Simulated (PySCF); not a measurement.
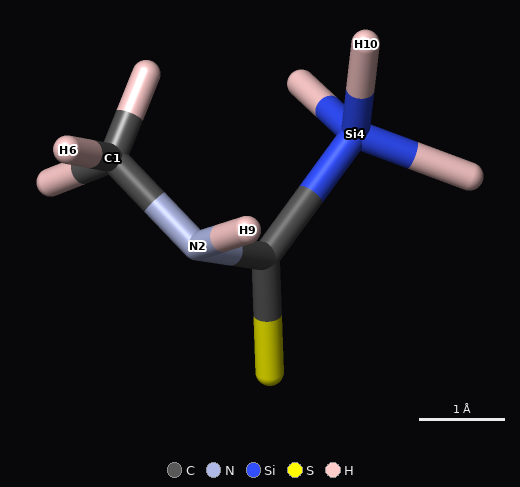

*The structure (stick view, seen at a tilt; atoms are numbered from 1 in the order of the input).*

Bond lengths as drawn: C–H 1.10 to 1.11 Å, C–N 1.42 to 1.45 Å, C–S 1.62 Å, C–Si 1.92 Å, H–N 1.02 Å and H–Si 1.49 to 1.50 Å.

# Single-point calculation of C2H7NSSi

C2H7NSSi, computed with B3LYP/pcSseg-1 single-point energy, gas phase (PySCF 2.14.0).

The run did not end well. The geometry comes from this level: PBE0-D3(BJ)/def2-SVP.

**The input**
```
{"job": {"kind": "sp", "xc": "B3LYP", "basis": "pcSseg-1", "scf": {"max_cycle": 5}, "pop": false}, "charge": 0, "multiplicity": 1}
C     -0.897259     1.904704    -0.279166
N     -0.844452     0.453890    -0.213042
C      0.333897    -0.085698    -0.795784
Si     2.081929     0.382411    -0.157147
S      0.273025    -1.091553    -2.067115
H     -1.784833     2.257429     0.265101
H     -0.008594     2.423217     0.140713
H     -1.003879     2.218298    -1.328521
H     -0.892095     0.152227     0.760887
H      1.999932     1.036770     1.189725
H      2.726832     1.338482    -1.106478
H      2.904876    -0.854382    -0.050059
```

The first line tells a small driver script what to run in PySCF; the rest is the geometry in Å.

Launched with:
```bash
OMP_NUM_THREADS=1 python <driver script> task.json out
```

**What the program printed**
```
final grid: 94688 points
cycle   1  E = -822.7719487225  dE =  3.310e-01  |g| = 3.749e-01  |ddm| = 3.143e+00
cycle   2  E = -822.7010162558  dE =  7.093e-02  |g| = 6.443e-01  |ddm| = 1.047e+00
cycle   3  E = -822.8042243112  dE = -1.032e-01  |g| = 1.550e-01  |ddm| = 7.470e-01
cycle   4  E = -822.8099465992  dE = -5.722e-03  |g| = 5.524e-02  |ddm| = 2.002e-01
cycle   5  E = -822.8106976378  dE = -7.510e-04  |g| = 1.204e-02  |ddm| = 6.089e-02
SCF not converged, last energy = -822.8106976378
```

**What the run reported**

```tsv
quantity	value
outcome	not converged
total energy	−822.810698 hartree
HOMO	−6.33 eV
LUMO	−2.82 eV
dipole moment	2.58 D
hardware	1 CPU thread, shared host
wall time	5.6 s
peak memory	0.58 GiB
```

Some settings of this run were drawn to be unusual or wrong. The run did not converge. At least one of its steps failed, so the values that rest on that step are not results.

Hardware: one thread of Arm Neoverse N1. The machine was shared with other jobs.
